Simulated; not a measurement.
## Run report: ThOs2Si2, geometry relaxation (part 1 of 2)

ThOs2Si2 (I4/mmm, 5 atoms in the cell), computed with DFT PBEsol, scalar-relativistic, plane waves, PAW, no spin polarisation.

It belongs to a series of runs on one base structure; here: volume 17.027 Å³/atom. Figures and captions count atoms from 1; the log counts them from 0 in places.

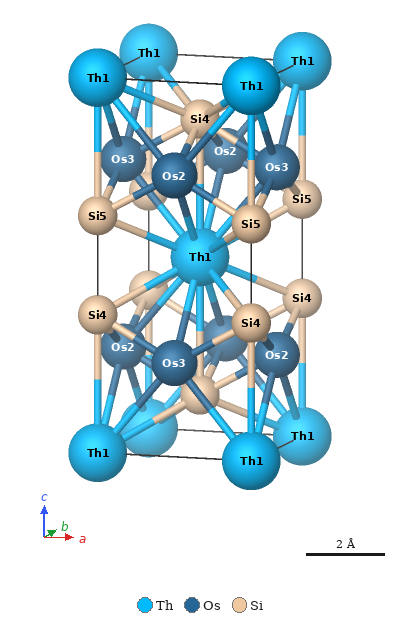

Fig. 1: The structure as given in the input (ball-and-stick view of the cell 2 times as large as that of the calculation, set on its symmetry axes, seen slightly off an axis; atoms are numbered from 1 in the order of the input). An atom can appear more than once, as a periodic image.

The input:
```yaml
crystal:
  lattice:
    - [-2.084974604, 2.084974604, 4.8961030185]
    - [2.084974604, -2.084974604, 4.8961030185]
    - [2.084974604, 2.084974604, -4.8961030185]
  atoms:
    - { symbol: Th, position: [0.0, 0.0, 0.0] }
    - { symbol: Os, position: [0.75, 0.25, 0.5] }
    - { symbol: Os, position: [0.25, 0.75, 0.5] }
    - { symbol: Si, position: [0.3677625858, 0.3677625858, 0.0] }
    - { symbol: Si, position: [0.6322374142, 0.6322374142, 0.0] }
basis:
  ecutwfc: 420
  ecutrho_ratio: 4
kpoints:
  mp_grid: { grid: [6, 6, 6] }
hamiltonian:
  xc: pbesol
scf:
  occupations: { method: gaussian, width: 0.05 }
output:
  forces: true
  stress: true
  eigenvalues: true
relax:
  f_tol: 0.04
  max_steps: 40
  cell: { stress_tol: 0.4, fix: [volume] }
```

Launched with:
```bash
dft run input.yaml --threads 4 --pin off --max-ram 8192MiB --backend cpu --events-out ev --progress --plain --runs-dir out
```

Log:
```
Engine: dft, aarch64-unknown-linux-gnu
Pseudopotentials: kind: paw
Pseudopotential: Th, paw, valence charge 12, recommended cutoff 420 eV (normal), Th.paw
Pseudopotential: Os, paw, valence charge 16, recommended cutoff 420 eV (normal), Os.paw
Pseudopotential: Si, paw, valence charge 4, recommended cutoff 420 eV (normal), Si.paw
Functional definition: PBEsol
  exchange = pbesol_x
  correlation = pbesol_c
Crystal: 5 atoms, lattice volume = 85.136 Å³
Basis set: ecut = 420 eV, 1661 PW (Γ), exchange–correlation on 80×80×80 points (8 copies of the dense FFT grid, shifted against one another)
Bands: 32, of which v1, the nominal top of the filled ones, is band 26 counted from 1 (25 counted from 0)
Symmetry: 16 space group operations
Space group: I4/mmm (ITA 139), of the structure as read, at distance tolerance 4.4e-5 Å
k-points: 30 of 216
Non-local potential: Th, projectors of the file, l = 0: 3, l = 1: 2, l = 2: 2, l = 3: 3
Non-local potential: Os, projectors of the file, l = 0: 3, l = 1: 2, l = 2: 2, l = 3: 1
Non-local potential: Si, projectors of the file, l = 0: 2, l = 1: 2, l = 2: 2
PAW form: soft (Blöchl's): semilocal exchange-correlation on the pseudo side does not see the compensation charge
PAW frozen core: Th, regenerated for the run's functional, and the local potential with it (the file was generated under x = pbe(κ = 0.804, μ = 0.2195149727645171), c = pbe(β = 0.06672455060314922))
PAW frozen core: Os, regenerated for the run's functional, and the local potential with it (the file was generated under x = pbe(κ = 0.804, μ = 0.2195149727645171), c = pbe(β = 0.06672455060314922))
PAW frozen core: Si, regenerated for the run's functional, and the local potential with it (the file was generated under x = pbe(κ = 0.804, μ = 0.2195149727645171), c = pbe(β = 0.06672455060314922))
PAW one-centre angular grid: Th, 590 points (default); XC on 64 Gauss nodes
PAW one-centre angular grid: Os, 590 points (default); XC on 64 Gauss nodes
PAW one-centre angular grid: Si, 110 points (default); XC on 64 Gauss nodes
Initial density: superposition of atomic densities (neutral atoms: chi_scale 0, normalization atom), corrected by the library's trained network
Initial wavefunctions: pseudopotential atomic-orbital guess
Functional: x = pbesol(κ = 0.804, μ = 0.12345679012345678), c = pbesol(β = 0.046)
SCF iter   1: F=—  HF=-36805.101035 eV  |F-HF|=—  |Δ(HF+E_count)|=         —  Δρ=3.84e-3  dr2=1.86e-2  ethr=1.77e-3  ⟨swp⟩=5.4  Hψ=3649  notcnv=0  defer=4
preconditioner: auto → Kerker (q_TF=auto, 2.513 Å⁻¹)  [metal: Δε(μ)=0.013 eV  Ē_g=8.137 eV  σ=0.050 eV  W_gap=0.15  n_scr=30 (ndim 8)  ℏωp=23.5 eV  f_vac=0.000  D(μ)=5.77/eV (n_scr^D=68)]
SCF iter   2: F=—  HF=-36805.100275 eV  |F-HF|=—  |Δ(HF+E_count)|=   7.59e-4  Δρ=1.99e-3  dr2=4.46e-3  ethr=3.57e-5  ⟨swp⟩=2.2  Hψ=1586  notcnv=0  defer=5
SCF iter   3: F=—  HF=-36805.099467 eV  |F-HF|=—  |Δ(HF+E_count)|=   8.09e-4  Δρ=3.75e-4  dr2=2.34e-4  ethr=8.58e-6  ⟨swp⟩=2.0  Hψ=1308  notcnv=0  defer=5
SCF iter   4: F=—  HF=-36805.099405 eV  |F-HF|=—  |Δ(HF+E_count)|=   6.13e-5  Δρ=7.58e-5  dr2=4.89e-6  ethr=4.50e-7  ⟨swp⟩=2.0  Hψ=1323  notcnv=0  defer=5
SCF iter   5: F=—  HF=-36805.099405 eV  |F-HF|=—  |Δ(HF+E_count)|=   4.14e-7  Δρ=1.31e-5  dr2=1.15e-7  ethr=9.39e-9  ⟨swp⟩=2.0  Hψ=1349  notcnv=0  defer=5
SCF iter   6: F=-36805.099405 eV  HF=-36805.099405 eV  |F-HF|=1.18e-9  |Δ(HF+E_count)|=   2.74e-9  Δρ=2.51e-6  dr2=5.07e-9  ethr=1.92e-10  ⟨swp⟩=8.9  Hψ=3973  notcnv=0
SCF 1 converged in 6 iterations: F = -36805.099405 eV  dr2 = 5.07e-9
  greatest PAW one-centre occupation: 1.000 electrons in one spin orbital (limit 2), on the Os atom at site 2 (counted from 0), in its partial waves of l = 0
relax step   1: F+E_penalty+E_count = -36805.09940502 eV  Δ(F+E_penalty+E_count) = +0.000e0 eV  max|allowed force component| = 4.926e-1 eV/Å  Δτ_max = 0.0000 Å  P = +1.796 GPa  Ω = 85.136 Å³  fix = [volume]  reactions: volume +1.796 GPa  (6 SCF iters, dr2 threshold 1.00e-7 eV, accepted)
Basis set: ecut = 420 eV, 1653 PW (Γ), exchange–correlation on 80×80×80 points (8 copies of the dense FFT grid, shifted against one another)
Initial density: handed on by an earlier stage of this run
Initial wavefunctions: those handed on with the density
iter 1 solved again at ethr=1.59e-5 eV; its pass at ethr=3.10e-3 eV (dr2=8.27e-3 eV) is discarded
SCF iter   1: F=—  HF=-36805.115666 eV  |F-HF|=—  |Δ(HF+E_count)|=         —  Δρ=1.83e-3  dr2=8.18e-3  ethr=1.59e-5  ⟨swp⟩=2.0  Hψ=4618  notcnv=0
preconditioner: auto → Kerker (q_TF=auto, 2.513 Å⁻¹)  [metal: Δε(μ)=0.011 eV  Ē_g=8.108 eV  σ=0.050 eV  W_gap=0.12  n_scr=30 (ndim 8)  ℏωp=23.5 eV  f_vac=0.000  D(μ)=6.05/eV (n_scr^D=76)]
SCF iter   2: F=—  HF=-36805.114693 eV  |F-HF|=—  |Δ(HF+E_count)|=   9.74e-4  Δρ=9.12e-4  dr2=2.10e-3  ethr=1.57e-5  ⟨swp⟩=1.0  Hψ=960  notcnv=0
SCF iter   3: F=—  HF=-36805.114301 eV  |F-HF|=—  |Δ(HF+E_count)|=   3.92e-4  Δρ=1.53e-4  dr2=4.44e-5  ethr=4.03e-6  ⟨swp⟩=2.0  Hψ=1292  notcnv=0
SCF iter   4: F=—  HF=-36805.114297 eV  |F-HF|=—  |Δ(HF+E_count)|=   3.12e-6  Δρ=2.68e-5  dr2=1.13e-6  ethr=8.54e-8  ⟨swp⟩=2.0  Hψ=1374  notcnv=0
iter 5 did not close the SCF: its close was put off for the readings that it lacked (scf_convergence_deferred on its scf_iter line)
SCF iter   5: F=-36805.114297 eV  HF=-36805.114297 eV  |F-HF|=6.06e-8  |Δ(HF+E_count)|=   1.90e-7  Δρ=8.72e-6  dr2=8.34e-8  ethr=2.17e-9  ⟨swp⟩=2.0  Hψ=1325  notcnv=0
SCF iter   6: F=-36805.114297 eV  HF=-36805.114297 eV  |F-HF|=2.12e-9  |Δ(HF+E_count)|=   1.81e-8  Δρ=1.42e-6  dr2=2.93e-9  ethr=1.60e-10  ⟨swp⟩=3.3  Hψ=3509  notcnv=0
SCF 2 converged in 6 iterations: F = -36805.114297 eV  dr2 = 2.93e-9
relax step   2: F+E_penalty+E_count = -36805.11429719 eV  Δ(F+E_penalty+E_count) = -1.489e-2 eV  max|allowed force component| = 1.069e-1 eV/Å  Δτ_max = 0.0229 Å  P = +0.838 GPa  Ω = 85.136 Å³  energy of the carried Pulay correction = +1.590e-17 eV  fix = [volume]  reactions: volume +0.838 GPa  (6 SCF iters, dr2 threshold 5.00e-7 eV, accepted)
iter 1 solved again at ethr=1.06e-6 eV; its pass at ethr=3.10e-3 eV (dr2=5.49e-4 eV) is discarded
SCF iter   1: F=—  HF=-36805.115147 eV  |F-HF|=—  |Δ(HF+E_count)|=         —  Δρ=4.94e-4  dr2=5.56e-4  ethr=1.06e-6  ⟨swp⟩=3.0  Hψ=4936  notcnv=0
preconditioner: auto → Kerker (q_TF=auto, 2.513 Å⁻¹)  [metal: Δε(μ)=0.012 eV  Ē_g=8.112 eV  σ=0.050 eV  W_gap=0.13  n_scr=30 (ndim 8)  ℏωp=23.5 eV  f_vac=0.000  D(μ)=6.01/eV (n_scr^D=76)]
SCF iter   2: F=—  HF=-36805.115083 eV  |F-HF|=—  |Δ(HF+E_count)|=   6.38e-5  Δρ=2.43e-4  dr2=1.26e-4  ethr=1.06e-6  ⟨swp⟩=1.1  Hψ=963  notcnv=0
SCF iter   3: F=—  HF=-36805.115047 eV  |F-HF|=—  |Δ(HF+E_count)|=   3.58e-5  Δρ=5.86e-5  dr2=9.26e-6  ethr=2.43e-7  ⟨swp⟩=2.2  Hψ=1224  notcnv=0
iter 4 did not close the SCF: its close was put off for the readings that it lacked (scf_convergence_deferred on its scf_iter line)
SCF iter   4: F=-36805.115045 eV  HF=-36805.115045 eV  |F-HF|=4.93e-8  |Δ(HF+E_count)|=   2.16e-6  Δρ=1.07e-5  dr2=9.44e-8  ethr=1.78e-8  ⟨swp⟩=2.0  Hψ=1336  notcnv=0
iter 5 did not close the SCF: its close was put off for the readings that it lacked (scf_convergence_deferred on its scf_iter line)
SCF iter   5: F=-36805.115045 eV  HF=-36805.115045 eV  |F-HF|=1.19e-9  |Δ(HF+E_count)|=   1.88e-8  Δρ=2.07e-6  dr2=2.91e-9  ethr=1.82e-10  ⟨swp⟩=2.0  Hψ=1410  notcnv=0
SCF iter   6: F=-36805.115045 eV  HF=-36805.115045 eV  |F-HF|=3.78e-10  |Δ(HF+E_count)|=  5.53e-10  Δρ=4.14e-7  dr2=4.60e-10  ethr=5.60e-12  ⟨swp⟩=1.6  Hψ=2731  notcnv=0
the search or the solves at the SCF's close seem to have found levels that the self-consistency loop had missed (the run counts 1). By its estimate they hold under 1e-12 electrons; where the run keeps them, the occupations were computed again with them
SCF 3 converged in 6 iterations: F = -36805.115045 eV  dr2 = 4.60e-10
relax step   3: F+E_penalty+E_count = -36805.11504483 eV  Δ(F+E_penalty+E_count) = -7.476e-4 eV  max|allowed force component| = 1.863e-3 eV/Å  Δτ_max = 0.0060 Å  P = +0.584 GPa  Ω = 85.136 Å³  energy of the carried Pulay correction = -1.192e-17 eV  fix = [volume]  reactions: volume +0.584 GPa  (6 SCF iters, dr2 threshold 5.00e-7 eV, accepted)
Initial wavefunctions: pseudopotential atomic-orbital guess (no wavefunctions were taken with the density)
iter 1 solved again at ethr=2.16e-7 eV; its pass at ethr=3.10e-3 eV (dr2=1.12e-4 eV) is discarded
SCF iter   1: F=—  HF=-36805.115042 eV  |F-HF|=—  |Δ(HF+E_count)|=         —  Δρ=6.36e-5  dr2=7.53e-8  ethr=2.16e-7  ⟨swp⟩=3.1  Hψ=6169  notcnv=0
eigensolver tolerance schedule: the retry pair's looser diagonalisation over-reported the residual by 1492.07 of it (diagonalisation noise at 0.12 of the residual, at the tolerance the schedule requests for it); recorded, not acted on — ethr = c·dr2/N_el stays at c = 1.0e-1
preconditioner: auto → Kerker (q_TF=auto, 2.513 Å⁻¹)  [metal: Δε(μ)=0.006 eV  Ē_g=8.115 eV  σ=0.050 eV  W_gap=0.07  n_scr=30 (ndim 8)  ℏωp=23.5 eV  f_vac=0.000  D(μ)=6.03/eV (n_scr^D=76)]
SCF iter   2: F=—  HF=-36805.115046 eV  |F-HF|=—  |Δ(HF+E_count)|=   4.68e-6  Δρ=3.23e-5  dr2=1.92e-8  ethr=1.45e-10  ⟨swp⟩=3.1  Hψ=2062  notcnv=0
iter 3 did not close the SCF: its close was put off for the readings that it lacked (scf_convergence_deferred on its scf_iter line)
SCF iter   3: F=-36805.115046 eV  HF=-36805.115046 eV  |F-HF|=1.09e-10  |Δ(HF+E_count)|=   2.14e-7  Δρ=7.13e-7  dr2=2.31e-10  ethr=3.70e-11  ⟨swp⟩=1.0  Hψ=960  notcnv=0
iter 4 did not close the SCF: its close was put off for the readings that it lacked (scf_convergence_deferred on its scf_iter line)
SCF iter   4: F=-36805.115046 eV  HF=-36805.115046 eV  |F-HF|=2.91e-11  |Δ(HF+E_count)|=  3.64e-11  Δρ=1.62e-7  dr2=2.68e-11  ethr=1.00e-12  ⟨swp⟩=2.5  Hψ=1404  notcnv=0
iter 5 did not close the SCF: its close was put off for the readings that it lacked (scf_convergence_deferred on its scf_iter line)
SCF iter   5: F=-36805.115046 eV  HF=-36805.115046 eV  |F-HF|=0.00e0  |Δ(HF+E_count)|=  2.18e-11  Δρ=5.59e-8  dr2=4.06e-12  ethr=1.00e-12  ⟨swp⟩=1.0  Hψ=960  notcnv=0
iter 6 did not close the SCF: its close was put off for the readings that it lacked (scf_convergence_deferred on its scf_iter line)
SCF iter   6: F=-36805.115046 eV  HF=-36805.115046 eV  |F-HF|=1.46e-11  |Δ(HF+E_count)|=    0.00e0  Δρ=5.84e-9  dr2=3.84e-14  ethr=1.00e-12  ⟨swp⟩=1.0  Hψ=960  notcnv=0
SCF iter   7: F=-36805.115046 eV  HF=-36805.115046 eV  |F-HF|=7.28e-12  |Δ(HF+E_count)|=  2.18e-11  Δρ=2.02e-9  dr2=4.36e-15  ethr=1.00e-12  ⟨swp⟩=1.1  Hψ=2092  notcnv=0
SCF 4 converged in 7 iterations: F = -36805.115046 eV  dr2 = 4.36e-15
relax step   4: F+E_penalty+E_count = -36805.11504643 eV  Δ(F+E_penalty+E_count) = -1.605e-6 eV  max|allowed force component| = 1.883e-3 eV/Å  Δτ_max = 0.0000 Å  P = +0.584 GPa  Ω = 85.136 Å³  fix = [volume]  reactions: volume +0.584 GPa  stress off target by 6.09e-2 GPa on what of the cell is left free  SCF on the basis re-selected at this cell (its energy is not comparable with the rows above)  (7 SCF iters)
```

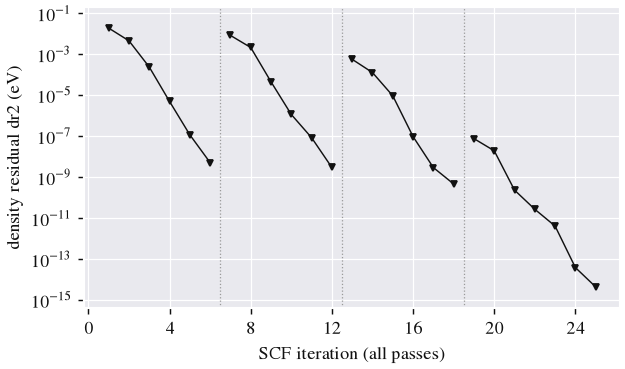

Fig. 2: Convergence of the self-consistent field: density residual dr2 against the SCF iteration. The dotted lines part the SCF passes of the relaxation: geometry steps, rejected trials and re-solves on a re-selected basis. The passes take 6, 6, 6 and 7 iterations.

The PBEsol fixed-volume relaxation behind this (5 atoms in its input) took 7.7 s of wall time on 4 threads of Arm Neoverse V1, with a peak memory of 0.49 GiB. The host was shared, so the time is rough. The program was a development build.
